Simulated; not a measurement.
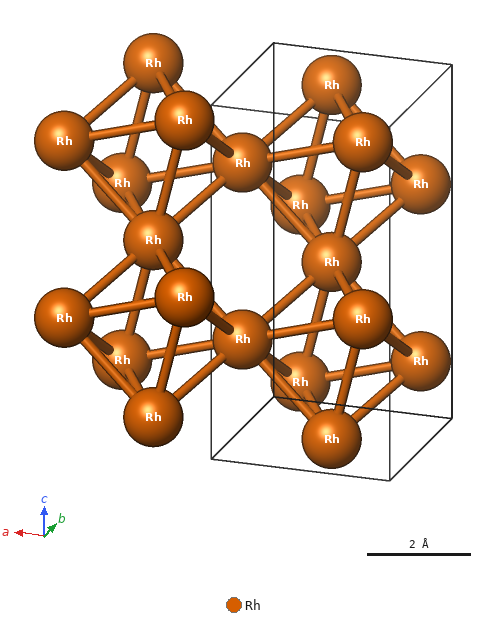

The input geometry (ball-and-stick view of the cell of the calculation, repeated 2 × 1 × 1, seen at an oblique angle). Near neighbours in the crystal (not all of them lie inside the picture): Rh has 8 Rh at 2.61 Å.

# Rh: single-point calculation

The run: single-point calculation of Rh (Pm-3m, 6 atoms in the cell). Method and program: DFT PBE, scalar-relativistic, plane waves, PAW, spin-polarised.

The structure was made by a generator, so it may or may not be a known phase.

The input
```yaml
crystal:
  lattice:
    - [3.6881927733, 0.0, 0.0]
    - [0.0, 3.6881927733, 0.0]
    - [0.0, 0.0, 7.3763855466]
  atoms:
    - { symbol: Rh, position: [0.0, 0.5, 0.25], spin: 0.14 }
    - { symbol: Rh, position: [0.0, 0.5, 0.75], spin: 0.14 }
    - { symbol: Rh, position: [0.5, 0.0, 0.25], spin: 0.14 }
    - { symbol: Rh, position: [0.5, 0.0, 0.75], spin: 0.14 }
    - { symbol: Rh, position: [0.5, 0.5, 0.0], spin: 0.14 }
    - { symbol: Rh, position: [0.5, 0.5, 0.5], spin: 0.14 }
basis:
  ecutwfc: 420
kpoints:
  mp_grid: { grid: [6, 6, 4] }
hamiltonian:
  xc: pbe
scf:
  occupations: { method: gaussian, width: 0.2 }
  lower_state_search: "off"
output:
  forces: true
  stress: true
  eigenvalues: true
  populations: true
magnetization:
  spin_polarized: true
```

Hardware: 1 thread of Arm Neoverse V2, 24 GiB of memory available, shared host.

Command:
```bash
dft run input.yaml --threads 1 --pin off --max-ram 2560MiB --backend cpu --events-out ev --progress --plain --runs-dir out
```

Output
```
Engine: dft, aarch64-unknown-linux-gnu
Pseudopotentials: kind: paw
Pseudopotential: Rh, paw, valence charge 17, recommended cutoff 420 eV (normal), Rh.paw
Functional definition: PBE
  parameter kappa = 0.804
  parameter beta = 0.06672455060314922
  exchange = pbe_x(kappa = kappa, mu = beta*pi^2/3)
  correlation = pbe_c(beta = beta)
Crystal: 6 atoms, lattice volume = 100.339 Å³
Basis set: ecut = 420 eV, 1921 PW (Γ), exchange–correlation on 50×50×100 points (8 copies of the dense FFT grid, shifted against one another)
Bands: 62, of which v1, the nominal top of the filled ones, is band 51 counted from 1 (50 counted from 0)
Symmetry: 32 space group operations
Space group: Pm-3m (ITA 221), of the structure as read, at distance tolerance 4.6e-5 Å
Magnetic group: BNS 221.92 (UNI 1594), of the structure as read, at distance tolerance 4.6e-5 Å
k-points: 30 of 144
Non-local potential: Rh, projectors of the file, l = 0: 3, l = 1: 2, l = 2: 2, l = 3: 1
PAW form: soft (Blöchl's): semilocal exchange-correlation on the pseudo side does not see the compensation charge
PAW one-centre angular grid: Rh, 590 points (default); XC on 64 Gauss nodes
Initial density: superposition of atomic densities (chi_scale 0.1, normalization cell)
Starting moments: Σ|m| = 0.84 μB on 6 of 6 sites
Initial wavefunctions: pseudopotential atomic-orbital guess
Functional: x = pbe(κ = 0.804, μ = 0.2195149727645171), c = pbe(β = 0.06672455060314922)
SCF iter   1: F=—  HF=-38415.326230 eV  |F-HF|=—  |Δ(HF+E_count)|=         —  Δρ=4.94e-2 (↑4.94e-2 ↓4.29e-2)  dr2=7.27e0  dr2_m=1.57e-2  M=0.545 μB ∫|m|=0.549 μB  β_m=0.30  ethr=3.10e-3  ⟨swp⟩=5.1  Hψ=11832  notcnv=0
preconditioner: auto → Kerker (q_TF=auto, 2.736 Å⁻¹)  [metal: Δε(μ)=0.005 eV  Ē_g=5.703 eV  σ=0.200 eV  W_gap=0.02  n_scr=38 (ndim 8)  ℏωp=27.2 eV  f_vac=0.013  D(μ)=11.99/eV (n_scr^D=174)]
spin=Collinear: Kerker preconditioning applied to the charge; magnetization (m = ρ↑ − ρ↓) channel mixes plain (no charge-response kernel on spin).
SCF iter   2: F=—  HF=-38414.060666 eV  |F-HF|=—  |Δ(HF+E_count)|=    1.27e0  Δρ=3.12e-2 (↑3.12e-2 ↓2.67e-2)  dr2=2.64e0  dr2_m=8.92e-3  M=0.516 μB ∫|m|=0.523 μB  β_m=0.30  ethr=3.10e-3  ⟨swp⟩=2.9  Hψ=6347  notcnv=0  defer=150
SCF iter   3: F=—  HF=-38413.350196 eV  |F-HF|=—  |Δ(HF+E_count)|=   7.10e-1  Δρ=9.31e-3 (↑8.76e-3 ↓9.31e-3)  dr2=8.74e-2  dr2_m=4.72e-3  M=0.499 μB ∫|m|=0.507 μB  β_m=0.30  ethr=2.59e-3  ⟨swp⟩=2.0  Hψ=5700  notcnv=0  defer=150
SCF iter   4: F=—  HF=-38413.381533 eV  |F-HF|=—  |Δ(HF+E_count)|=   3.13e-2  Δρ=3.40e-3 (↑3.09e-3 ↓3.40e-3)  dr2=1.34e-2  dr2_m=2.95e-3  M=0.479 μB ∫|m|=0.488 μB  β_m=0.30  ethr=8.57e-5  ⟨swp⟩=2.7  Hψ=6970  notcnv=0  defer=145
SCF iter   5: F=—  HF=-38413.382762 eV  |F-HF|=—  |Δ(HF+E_count)|=   1.23e-3  Δρ=1.97e-3 (↑1.52e-3 ↓1.97e-3)  dr2=1.38e-3  dr2_m=1.90e-3  M=0.460 μB ∫|m|=0.470 μB  β_m=0.30  ethr=1.31e-5  ⟨swp⟩=2.1  Hψ=5573  notcnv=0  defer=145
SCF iter   6: F=—  HF=-38413.382940 eV  |F-HF|=—  |Δ(HF+E_count)|=   1.78e-4  Δρ=1.55e-3 (↑1.27e-3 ↓1.55e-3)  dr2=6.76e-4  dr2_m=1.26e-3  M=0.442 μB ∫|m|=0.454 μB  β_m=0.30  ethr=1.35e-6  ⟨swp⟩=1.2  Hψ=3598  notcnv=0  defer=145
SCF iter   7: F=—  HF=-38413.383358 eV  |F-HF|=—  |Δ(HF+E_count)|=   4.18e-4  Δρ=1.02e-3 (↑1.02e-3 ↓9.94e-4)  dr2=6.40e-5  dr2_m=8.84e-4  M=0.426 μB ∫|m|=0.438 μB  β_m=0.30  ethr=6.63e-7  ⟨swp⟩=2.0  Hψ=6307  notcnv=0  defer=145
SCF iter   8: F=—  HF=-38413.383484 eV  |F-HF|=—  |Δ(HF+E_count)|=   1.26e-4  Δρ=8.65e-4 (↑8.65e-4 ↓8.17e-4)  dr2=1.69e-5  dr2_m=6.37e-4  M=0.411 μB ∫|m|=0.423 μB  β_m=0.30  ethr=6.27e-8  ⟨swp⟩=1.8  Hψ=4597  notcnv=0  defer=145
SCF iter   9: F=—  HF=-38413.383565 eV  |F-HF|=—  |Δ(HF+E_count)|=   8.05e-5  Δρ=7.25e-4 (↑7.25e-4 ↓7.21e-4)  dr2=2.92e-6  dr2_m=4.79e-4  M=0.398 μB ∫|m|=0.410 μB  β_m=0.30  ethr=1.65e-8  ⟨swp⟩=2.0  Hψ=6203  notcnv=0  defer=145
Mixer restart at iter 9: flushing history
spin-set hold released at iteration 9 (site moments contracting): the magnetisation degrees of freedom join the quasi-Newton model from the next iteration; the mixer history was flushed
SCF iter  10: F=—  HF=-38413.383637 eV  |F-HF|=—  |Δ(HF+E_count)|=   7.21e-5  Δρ=6.43e-4 (↑6.38e-4 ↓6.43e-4)  dr2=1.72e-6  dr2_m=3.76e-4  M=0.385 μB ∫|m|=0.397 μB  β_m=0.31  ethr=2.86e-9  ⟨swp⟩=2.1  Hψ=5559  notcnv=0  defer=145
SCF iter  11: F=—  HF=-38413.383837 eV  |F-HF|=—  |Δ(HF+E_count)|=   2.01e-4  Δρ=4.50e-4 (↑4.44e-4 ↓4.50e-4)  dr2=2.82e-7  dr2_m=1.83e-4  M=0.337 μB ∫|m|=0.348 μB  β_m=0.14  ethr=1.69e-9  ⟨swp⟩=3.0  Hψ=7897  notcnv=0  defer=145
SCF iter  12: F=—  HF=-38413.383912 eV  |F-HF|=—  |Δ(HF+E_count)|=   7.51e-5  Δρ=3.64e-4 (↑3.47e-4 ↓3.64e-4)  dr2=5.94e-6  dr2_m=1.12e-4  M=0.310 μB ∫|m|=0.322 μB  β_m=0.70  ethr=2.76e-10  ⟨swp⟩=3.0  Hψ=9642  notcnv=0  defer=145
SCF iter  13: F=—  HF=-38413.384166 eV  |F-HF|=—  |Δ(HF+E_count)|=   2.53e-4  Δρ=2.97e-4 (↑2.97e-4 ↓2.58e-4)  dr2=6.09e-5  dr2_m=6.23e-5  M=0.213 μB ∫|m|=0.221 μB  β_m=0.85  ethr=2.76e-10  ⟨swp⟩=4.1  Hψ=11361  notcnv=0  defer=145
SCF iter  14: F=—  HF=-38413.384281 eV  |F-HF|=—  |Δ(HF+E_count)|=   1.16e-4  Δρ=2.72e-4 (↑2.21e-4 ↓2.72e-4)  dr2=1.57e-4  dr2_m=3.43e-5  M=0.152 μB ∫|m|=0.158 μB  β_m=0.73  ethr=2.76e-10  ⟨swp⟩=4.1  Hψ=11088  notcnv=0  defer=145
SCF iter  15: F=—  HF=-38413.384385 eV  |F-HF|=—  |Δ(HF+E_count)|=   1.03e-4  Δρ=1.03e-4 (↑1.03e-4 ↓6.16e-5)  dr2=4.32e-6  dr2_m=5.74e-6  M=0.029 μB ∫|m|=0.030 μB  β_m=0.93  ethr=2.76e-10  ⟨swp⟩=4.0  Hψ=11521  notcnv=0  defer=145
SCF iter  16: F=—  HF=-38413.384392 eV  |F-HF|=—  |Δ(HF+E_count)|=   7.45e-6  Δρ=2.51e-5 (↑2.16e-5 ↓2.51e-5)  dr2=1.96e-7  dr2_m=4.75e-7  M=-0.005 μB ∫|m|=0.006 μB  β_m=0.96  ethr=2.76e-10  ⟨swp⟩=4.0  Hψ=10548  notcnv=0  defer=145
iter 17 did not close the SCF: its close was put off for a magnetic moment that had not settled (scf_convergence_deferred on its scf_iter line)
SCF iter  17: F=-38413.384393 eV  HF=-38413.384393 eV  |F-HF|=1.45e-8  |Δ(HF+E_count)|=   4.82e-7  Δρ=9.20e-6 (↑9.20e-6 ↓6.07e-6)  dr2=3.71e-8  dr2_m=4.00e-8  M=-0.000 μB ∫|m|=0.001 μB  β_m=0.98  ethr=9.80e-11  ⟨swp⟩=9.8  Hψ=13829  notcnv=0
iter 18 did not close the SCF: its close was put off for a magnetic moment that had not settled (scf_convergence_deferred on its scf_iter line)
SCF iter  18: F=-38413.384393 eV  HF=-38413.384393 eV  |F-HF|=1.35e-9  |Δ(HF+E_count)|=   3.08e-8  Δρ=3.80e-6 (↑2.49e-6 ↓3.80e-6)  dr2=1.09e-8  dr2_m=2.79e-9  M=0.001 μB ∫|m|=0.001 μB  β_m=0.98  ethr=3.63e-11  ⟨swp⟩=1.9  Hψ=12039  notcnv=0
SCF iter  19: F=-38413.384393 eV  HF=-38413.384393 eV  |F-HF|=2.98e-10  |Δ(HF+E_count)|=   4.21e-9  Δρ=1.00e-6 (↑7.89e-7 ↓1.00e-6)  dr2=1.13e-9  dr2_m=9.89e-11  M=0.000 μB ∫|m|=0.000 μB  ethr=1.07e-11  ⟨swp⟩=1.5  Hψ=9850  notcnv=0
WARN: the starting moments were not kept: the SCF closed with an absolute magnetisation of 4.4e-5 μB, where they sum to 0.84 μB in size (6 sites). That is at most 0.1 of that sum. Measured as dr2_m measures the in/out step, that magnetisation stands 2.7e-10 eV from none, at or under the dr2_threshold of 1.0e-7 eV: it is no larger than a step whose dr2_m would equal this threshold. The system may hold no moment; this SCF shows only that its start led to no more than that. To try another start: raise the starting moments (crystal.atoms[].spin, magnetization.per_species, magnetization.initial_magnetization, or on a non-collinear deck that types none of these the spinor_matrix: blocks that start its atoms; where the total moment is fixed, keep their sum and leave initial_magnetization as it is; typed ones take the place of any that the run laid by itself, positive ones on a crystal's lanthanoids without a Hubbard term where scf.initial_density.shell_occupations: [] is typed) or, if the notice of its spin-set hold's release reads "site moments contracting" or "site moments show no strong build", lengthen the hold (scf.mixing.spin_hold: { on: { confirm: 4 } }). Each may lead to a state that holds a moment. A second SCF, from the converged charge density, with the starting moments and any scf.initial_density.shell_occupations laid on it anew, would have followed, and was not run: the deck does not ask for one (magnetization.retry_lost_moments is false, the default). To let it run, set magnetization.retry_lost_moments: true and run the deck again, where that key's refused combinations let it; where memory then withholds it, that run's warning says so.
SCF 1 converged in 19 iterations: F = -38413.384393 eV  dr2 = 1.13e-9
  greatest PAW one-centre occupation: 1.000 electrons in one spin orbital (limit 2), on the Rh atom at site 3 (counted from 0), in its partial waves of l = 0
```

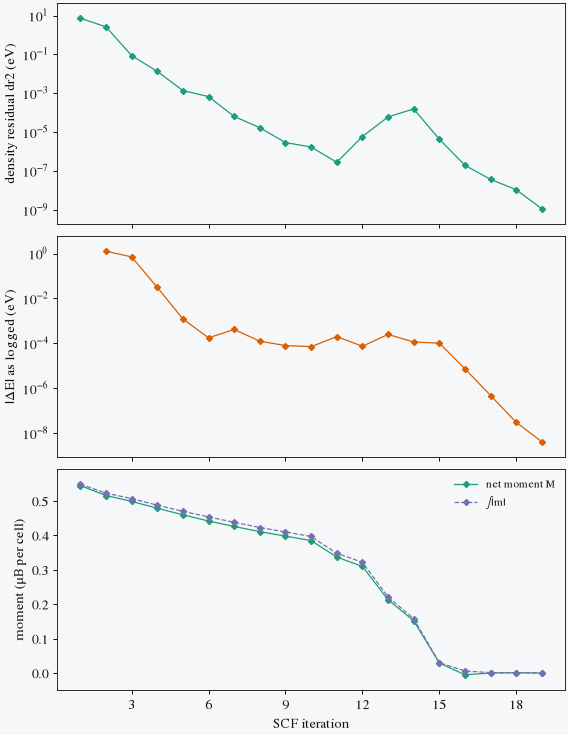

Convergence of the self-consistent field: density residual dr2, size of the energy change and magnetic moment against the SCF iteration. The residual falls unevenly and jumps up by a factor of two or more 3 times on the way down. The net moment goes from 0.5 to 0.0 μB per cell, and ∫|m| falls to zero.

```
SCF converged after 19 iterations
Magnetization: 0.0000 μB (51.0000 up, 51.0000 down)
Absolute magnetization: 0.0000 μB (∫|ρ↑−ρ↓|, with the PAW one-centre terms)
Spin contamination: 0.0000 ħ² per cell (⟨S²⟩ above its minimum at these occupations)
Per-site moments (μB) at R_I (Å): [(8.005450194088382e-6, 1.075777774633505), (8.005450194101054e-6, 1.0757777746335049), (8.005450193979759e-6, 1.075777774633505), (8.005450194015597e-6, 1.0757777746335049), (4.046413446368183e-6, 1.0757777746335049), (4.0464134462617965e-6, 1.075777774633505)]
Free energy (F): -38413.384393 eV
Harris-Foulkes:  -38413.384393 eV  (|F-HF|=2.98e-10)
Internal energy: -38413.138248 eV  (E = F + TS)
E sigma→0 (E₀):  -38413.261320 eV
Entropy (-TS):   -0.246144 eV (-41.024 meV/atom)
Fermi energy:    17.241327 eV
--- Per-component energies (eV) ---
  E_band       = -983.188868
  E_kinetic    = 3436.133110
  E_local      = -11916.097493  (includes V_loc(G=0)·N_el)
  E_nonlocal   = 2138.563072
  E_hartree    = 4327.444604
  E_xc         = -1325.645197
  E_vxc        = -1663.445654  (∫ρ·V_xc dr)
  E_paw        = -21525.662335  (= ΣΔE_a)
  E_vpaw       = -1633.236522  (= ΣTr[D̂ρ^β])
  E_aug_tail   = 0.005421  (compensation charges beyond the density's cutoff)
  E_ewald      = -13547.879430
  E_smearing   = -0.246144  (= −TS)
  E_closure    = -0.000000  (closes the sum)
  Σ components = -38413.384393   (vs F -38413.384393, Δ=0.00e0)
--- Forces (eV/Å), atoms counted from 1 ---
  atom   1  Rh     0.00000000     0.00000000     0.00000000
  atom   2  Rh     0.00000000     0.00000000     0.00000000
  atom   3  Rh     0.00000000     0.00000000     0.00000000
  atom   4  Rh     0.00000000     0.00000000     0.00000000
  atom   5  Rh     0.00000000     0.00000000     0.00000000
  atom   6  Rh     0.00000000     0.00000000    -0.00000000
  max |Σ_I F_I| component: 1.77e-28 eV/Å
--- Stress (GPa, compression-positive) ---
        0.211810      -0.000000       0.000000
        0.000000       0.211810       0.000000
        0.000000       0.000000       0.147911
  P = ⅓ Tr σ = 0.1905 GPa (1.905 kbar)
--- Band table (eV; the first three rows and the last of 60) ---
  k-point 0 ↑: bands = ["-61.1671", "-61.1139", "-61.0512", "-61.0030", "-61.0026", "-60.9981", "-29.3735", "-29.3735", "-29.3701", "-29.2734", "-29.2734", "-29.1450", "-28.9325", "-28.8629", "-28.8629", "-28.8234", "-28.8132", "-28.8113", "-28.8113", "-28.7327", "-28.7327", "-28.6782", "-28.6782", "-28.6774", "10.0330", "11.7125", "11.7322", "12.3458", "12.3478", "12.3478", "12.6923", "12.8434", "13.0687", "13.0743", "14.0985", "14.0985", "14.1784", "14.7279", "14.8426", "14.8426", "15.9104", "16.1051", "16.4562", "16.4980", "16.4980", "16.5041", "16.6398", "16.6398", "16.8887", "17.5507", "17.5553", "17.6866", "18.7292", "19.0882", "19.0912", "19.0912", "19.0912", "22.5343", "22.5343", "22.5344", "27.1586", "27.1586"]
  k-point 1 ↑: bands = ["-61.1615", "-61.1260", "-61.0391", "-61.0036", "-61.0029", "-61.0027", "-29.3610", "-29.3610", "-29.3485", "-29.2909", "-29.2909", "-29.2014", "-28.8718", "-28.8506", "-28.8506", "-28.8219", "-28.8153", "-28.8153", "-28.8147", "-28.7267", "-28.7267", "-28.7035", "-28.6876", "-28.6876", "10.2256", "11.3992", "11.8814", "12.3908", "12.4854", "12.4854", "12.6348", "12.7326", "13.1058", "13.2429", "13.5244", "13.5244", "13.7134", "14.3499", "15.5018", "15.5018", "16.0032", "16.1787", "16.4214", "16.4214", "16.4219", "16.7944", "16.7944", "17.2493", "17.3450", "17.5551", "17.6678", "17.7148", "18.4871", "18.4871", "18.5519", "19.0886", "19.0907", "21.5612", "23.2487", "23.2487", "26.2361", "26.2361"]
  k-point 2 ↑: bands = ["-61.1463", "-61.1463", "-61.0188", "-61.0188", "-61.0028", "-61.0028", "-29.3283", "-29.3283", "-29.3283", "-29.3283", "-29.2873", "-29.2873", "-28.8289", "-28.8289", "-28.8289", "-28.8289", "-28.8183", "-28.8183", "-28.7753", "-28.7753", "-28.7089", "-28.7089", "-28.7089", "-28.7089", "10.7492", "10.7492", "12.3254", "12.3254", "12.5067", "12.5067", "12.8898", "12.8898", "12.8898", "12.8898", "13.2547", "13.2547", "13.7141", "13.7141", "16.1542", "16.1542", "16.1542", "16.1542", "16.2178", "16.2178", "16.7927", "16.7927", "17.4452", "17.4452", "17.4452", "17.4452", "17.5447", "17.5447", "18.0767", "18.0767", "19.0897", "19.0897", "19.6147", "19.6147", "24.6883", "24.6883", "24.6883", "24.6883"]
  k-point 29 ↓: bands = ["-61.0578", "-61.0578", "-61.0578", "-61.0578", "-61.0506", "-61.0506", "-29.6098", "-29.6098", "-29.1607", "-29.1607", "-29.0712", "-29.0712", "-29.0712", "-29.0712", "-28.9609", "-28.9609", "-28.8553", "-28.8553", "-28.6688", "-28.6688", "-28.6688", "-28.6688", "-28.5912", "-28.5912", "12.6332", "12.6332", "12.6332", "12.6332", "12.6354", "12.6354", "12.9771", "12.9771", "14.4542", "14.4542", "14.4542", "14.4542", "14.9898", "14.9898", "15.1478", "15.1478", "15.8156", "15.8156", "15.8156", "15.8156", "16.2132", "16.2132", "16.9696", "16.9696", "16.9696", "16.9696", "17.2560", "17.2560", "17.9394", "17.9394", "18.5661", "18.5661", "20.2156", "20.2156", "21.4289", "21.4289", "21.4289", "21.4289"]
--- Löwdin populations: 6 sites ---
  site symbol       q [e]    m [muB]
     0     Rh     16.9323     0.0000
     1     Rh     16.9323     0.0000
     2     Rh     16.9323     0.0000
     3     Rh     16.9323     0.0000
     4     Rh     16.9316     0.0000
     5     Rh     16.9316     0.0000
  spilling = 0.003993 (of n_electrons = 102.000000)
```

File populations.tsv
```
# site	symbol	l	j	q_up	q_dn
# orbitals = lowdin
# n_electrons = 102.000000
# spilling = 0.003993
0	Rh	0_4S	-	0.994230	0.994230
0	Rh	0_5S	-	0.389935	0.389935
0	Rh	1_4P	-	2.995968	2.995968
0	Rh	2_4D	-	4.086045	4.086037
1	Rh	0_4S	-	0.994230	0.994230
1	Rh	0_5S	-	0.389935	0.389935
1	Rh	1_4P	-	2.995968	2.995968
1	Rh	2_4D	-	4.086045	4.086037
2	Rh	0_4S	-	0.994230	0.994230
2	Rh	0_5S	-	0.389935	0.389935
2	Rh	1_4P	-	2.995968	2.995968
2	Rh	2_4D	-	4.086045	4.086037
3	Rh	0_4S	-	0.994230	0.994230
3	Rh	0_5S	-	0.389935	0.389935
3	Rh	1_4P	-	2.995968	2.995968
3	Rh	2_4D	-	4.086045	4.086037
4	Rh	0_4S	-	0.994230	0.994230
4	Rh	0_5S	-	0.389361	0.389362
4	Rh	1_4P	-	2.995954	2.995954
4	Rh	2_4D	-	4.086280	4.086276
5	Rh	0_4S	-	0.994230	0.994230
5	Rh	0_5S	-	0.389361	0.389362
5	Rh	1_4P	-	2.995954	2.995954
5	Rh	2_4D	-	4.086280	4.086276
```

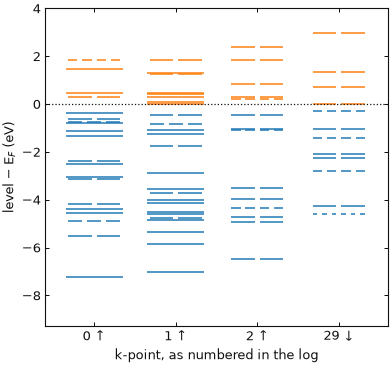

Kohn–Sham levels near the Fermi level (dotted) at the few k-points that the log prints; levels within 0.02 eV of each other stand side by side. The system is metallic on the full mesh.

Results in brief

```json
{"quantity": "outcome", "value": "converged"}
{"quantity": "space group (tolerance 0.01 Å)", "value": "Pm-3m (221)"}
{"quantity": "electrons treated", "value": "102"}
{"quantity": "free energy", "value": "−38413.3844 eV"}
{"quantity": "Fermi energy", "value": "17.241 eV"}
{"quantity": "gap on the k-point mesh", "value": "none (metallic)"}
{"quantity": "net moment of the cell", "value": "0.00 μB"}
{"quantity": "integrated absolute moment", "value": "0.00 μB"}
{"quantity": "pressure", "value": "0.19 GPa"}
{"quantity": "largest force (length of the vector)", "value": "under 0.001 eV/Å"}
{"quantity": "wall time", "value": "43 s"}
{"quantity": "peak memory", "value": "0.51 GiB"}
```

The program warns: some starting moments were not kept.
